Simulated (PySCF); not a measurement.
The calculation's input:

```
{"job": {"xc": "PBE0", "basis": "pcSseg-1", "kind": "nmr", "pop": true}, "charge": 0, "multiplicity": 1}
C      3.255709     0.523368    -0.696557
N      1.926601     0.296040    -0.228398
C      1.177375     1.257222     0.080842
Si    -0.583593     0.967374     0.692010
O     -0.655972    -0.392897     1.572244
Si    -1.416114    -1.801282     1.281401
O     -2.338559    -1.638467    -0.048417
Si    -2.484581    -0.411094    -1.101498
O     -1.562867     0.833358    -0.600994
H      3.943400    -0.000309    -0.031062
H      3.348569     0.073099    -1.685781
H      3.529114     1.587480    -0.747902
H      1.534129     2.299937     0.001845
H     -1.137467     2.029884     1.521023
H     -0.404180    -2.801541     0.990337
H     -2.332090    -2.000066     2.393761
H     -1.943403    -0.857349    -2.374511
H     -3.864831     0.041557    -1.030000
```

Command:

```sh
OMP_NUM_THREADS=1 python ens_run.py task.json out
```

Geometry: GFN2-xTB.

These are results of PBE0/pcSseg-1, SCF density, gas phase, non-relativistic (PySCF), not measurements.

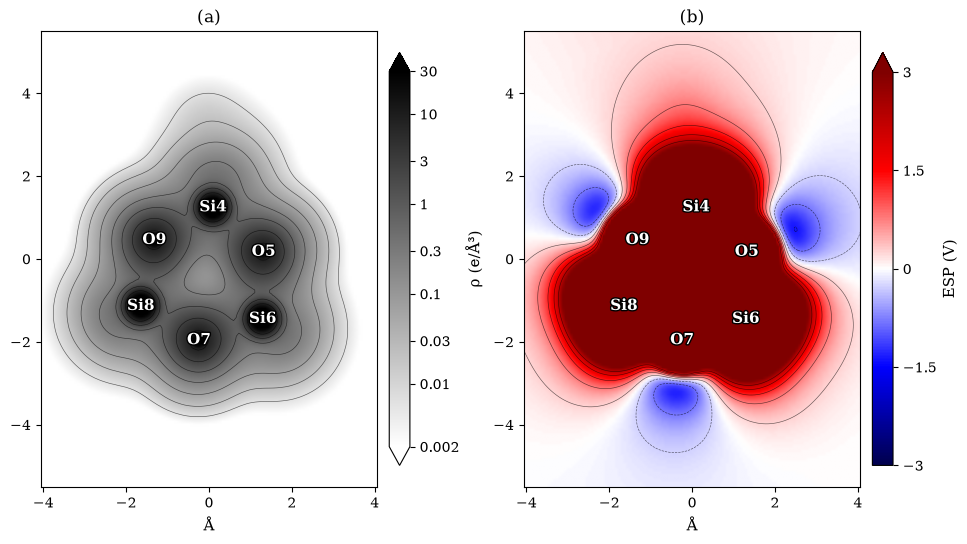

C2H9NO3Si3. (a) electron density; (b) electrostatic potential on the plane of atoms Si6, O7 and Si8.

Read the bonding off the picture.

Answer. The plane passes through Si and O nuclei. Si–O (1.62 Å): ρ at the midpoint is about 1.2 e/Å³. Outside the dense part of the molecule the potential is most negative (−1.4 V) near O5.

Run time: the PBE0/pcSseg-1 NMR shielding run behind this (18 atoms in its input) took 64 s of wall time on one thread of Arm Neoverse V1, with a peak memory of 1.1 GiB. The host was shared with other jobs, which can slow a run.
